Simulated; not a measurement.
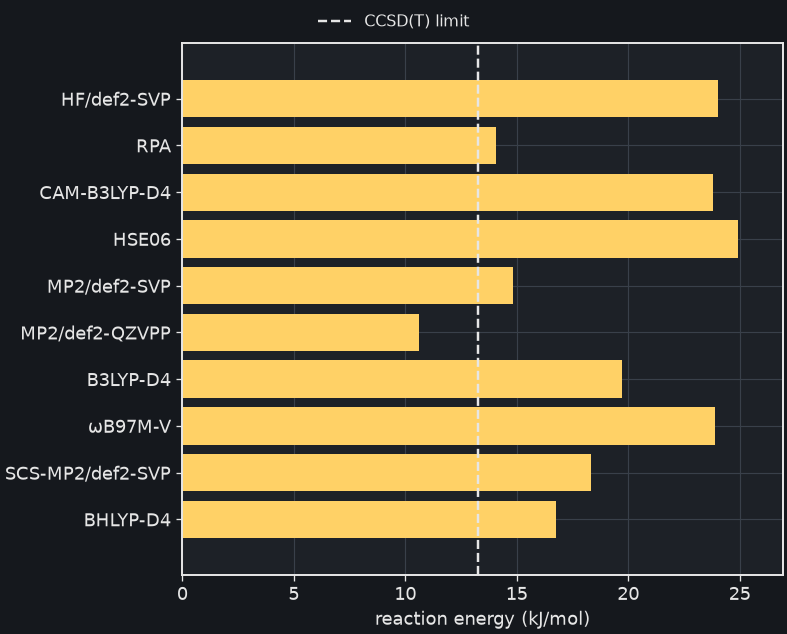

Electronic reaction energy of GeSiH₃OF ([F][Ge][O][SiH3]) [singlet] + SiH₄O (O[SiH3]) → GeSi₂H₆O₂ ([SiH3][O][Ge][O][SiH3]) [singlet] + HF (F) (SMILES in brackets) at several levels (functionals in def2-TZVPP unless a basis is named), isolated molecules at PBE0-D4 triple-zeta geometries, minima by their frequencies, no zero-point or thermal terms. The line is frozen-core CCSD(T) at the basis limit (MP2 extrapolated from triple and quadruple zeta, plus CCSD(T) less MP2 in a smaller set). RPA holds a correlation term that converges slowly with the basis, so part of the distance to the limit is basis error. No dispersion term is added to HSE06. The distance of HF/def2-SVP, MP2/def2-SVP, MP2/def2-QZVPP and SCS-MP2/def2-SVP to the limit includes basis error.

Question: Which level comes closest to the line (CCSD(T) limit), and which misses most?

Answer: Closest RPA (14.0 kJ/mol), against 13.3 kJ/mol; farthest HSE06 (24.9 kJ/mol).

Question: What range do the values span, the line included?

Answer: From 10.6 kJ/mol (MP2/def2-QZVPP) to 24.9 kJ/mol (HSE06).

Caveats: no scalar relativity up to krypton; outer-core shells are correlated without core-valence functions, which makes the correlated values less sure; one conformer of each flexible molecule.
